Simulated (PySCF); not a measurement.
C₄H₆FNSi (SMILES N#CC1(F)C[SiH2]C1)

```xyz
13

N    -2.8876   -0.0620   -0.8788
C    -1.9334   -0.1690   -0.2588
C    -0.6949   -0.2825    0.4811
F    -0.9694   -0.8051    1.7363
C     0.0440    1.0700    0.5717
Si    1.4385    0.4189   -0.5695
C     0.3492   -1.1299   -0.2773
H    -0.5601    1.9109    0.2375
H     0.3341    1.2605    1.6032
H     1.3966    0.9393   -1.9317
H     2.7746    0.3792    0.0141
H    -0.0658   -1.6515   -1.1373
H     0.7696   -1.8782    0.3918
```

Geometry: GFN2-xTB.

All numbers below come from PySCF 2.14.0, PBE0/pcSseg-1, SCF density, gas phase, non-relativistic.

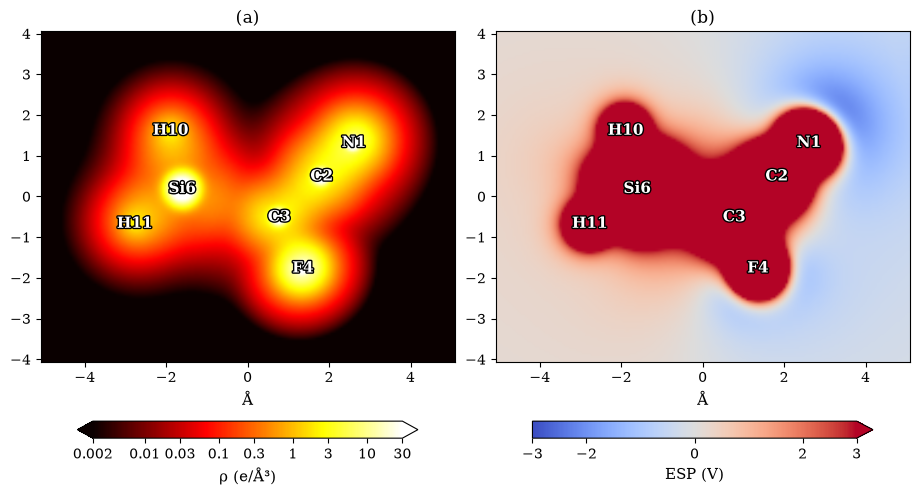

Figure 1. (a) electron density; (b) molecular electrostatic potential on the plane of atoms H10, Si6 and H11.

Question: Read the bonding off the picture.

Answer: The section cuts through N, C, F, Si and H sites.
C–N (1.14 Å): ρ at the midpoint is about 3.6 e/Å³.
C–F (1.39 Å): ρ is about 2.1 e/Å³ halfway, with its minimum of 1.6 e/Å³ about 0.5 Å from C.
C–C (1.45 Å): the density is about 1.9 e/Å³ at the midpoint.
Si–H (1.46 Å): ρ at the midpoint is about 0.82 e/Å³.
In this plane, outside the dense part of the molecule, the potential is most negative (−2.1 V) near N1.

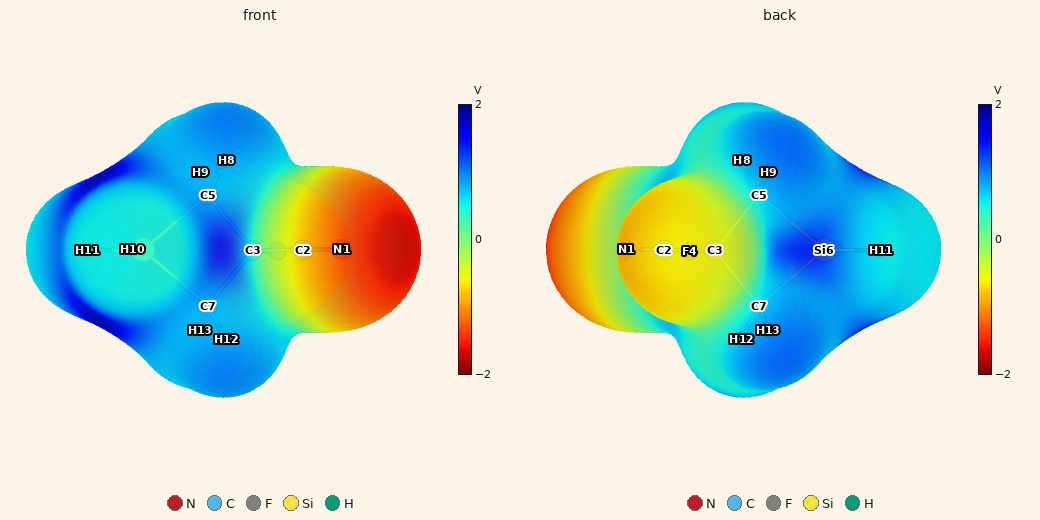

Figure 2. The molecular electrostatic potential painted on the density surface at 0.002 e/bohr³, seen from the front and from behind; red is negative and blue positive.

Question: Which sites attract a positive test charge, and which a negative one?

Answer: A positive charge is drawn to the negative regions and a negative charge to the positive ones. The most negative region (about −1.7 V, or −39 kcal/mol for a unit charge) lies over N1, the most positive (about +1.8 V, or +42 kcal/mol for a unit charge) over Si6. N1 is a likely acceptor of a hydrogen bond.

The PBE0/pcSseg-1 NMR shielding run behind this (13 atoms in its input) took 35 s of wall time on one thread of Intel Xeon Platinum 8259CL, with a peak memory of 0.74 GiB. The host was shared, so the time is rough.
